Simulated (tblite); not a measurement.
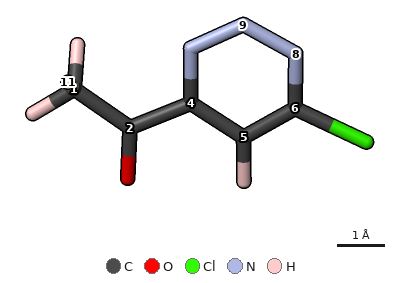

This is the input geometry for a relaxation of C₅H₄ClN₃O. Style: stick. Shown at a tilt.

All numbers below come from tblite 0.8.0, GFN2-xTB geometry optimisation, gas phase.

```xyz
14

C    -2.3032    0.3291   -0.6069
C    -1.2741    0.1671    0.4573
O    -1.5446    0.1687    1.6662
C     0.1395   -0.0131    0.0338
C     1.1202   -0.1799    0.9860
C     2.3513   -0.3351    0.4313
Cl    3.7405   -0.5455    1.4195
N     2.6075   -0.3310   -0.8843
N     1.6048   -0.1813   -1.7111
N     0.3697   -0.0213   -1.2823
H    -2.1034    1.2236   -1.2012
H    -2.3487   -0.5590   -1.2414
H    -3.2985    0.4566   -0.1283
H     0.9383   -0.1793    2.0391
```

Q: Where does the relaxation end?

A: The energy falls by 18.5 kJ/mol in 29 geometry steps. The largest moves after the best rigid fit, 0.081 Å, are those of H11 and H12. By element the largest moves are H 0.081 Å, C 0.070 Å, N 0.057 Å, Cl 0.056 Å, O 0.048 Å. Near-neighbour distances that change, for instance: N9–N10 1.317 → 1.282 Å, C5–C6 1.359 → 1.394 Å, C2–O3 1.239 → 1.205 Å, C1–H13 1.112 → 1.086 Å. Bond angles that change, for instance: H11–C1–H12 110.9° → 107.0°, C5–C6–N8 125.0° → 121.2°, C1–C2–C4 117.8° → 114.5°.

History of the run:

```tsv
step	E − E(0), kJ/mol
0	0.00
1	-10.66
2	-15.25
3	-16.29
4	-16.91
5	-17.60
6	-17.80
7	-17.87
8	-17.92
9	-17.96
10	-18.02
11	-18.08
12	-18.13
13	-18.17
14	-18.23
15	-18.28
16	-18.33
17	-18.36
18	-18.40
19	-18.43
20	-18.47
21	-18.48
22	-18.49
23	-18.49
24	-18.50
25	-18.51
26	-18.51
27	-18.51
28	-18.51
29	-18.52
```

Final geometry:

```xyz
14

C    -2.3093    0.3303   -0.5984
C    -1.3216    0.1685    0.5091
O    -1.5881    0.1769    1.6843
C     0.1030   -0.0154    0.0547
C     1.1297   -0.1787    0.9794
C     2.3939   -0.3377    0.4147
Cl    3.7831   -0.5512    1.3831
N     2.5651   -0.3288   -0.9005
N     1.5547   -0.1717   -1.6862
N     0.3572   -0.0182   -1.2562
H    -2.0302    1.1883   -1.2060
H    -2.2696   -0.5433   -1.2453
H    -3.3096    0.4595   -0.1956
H     0.9410   -0.1790    2.0405
```

The end point in the same view:

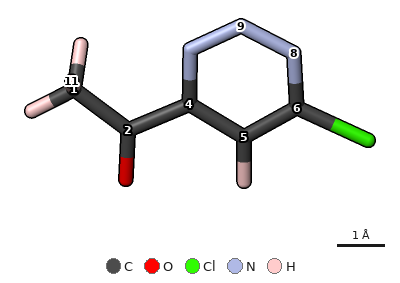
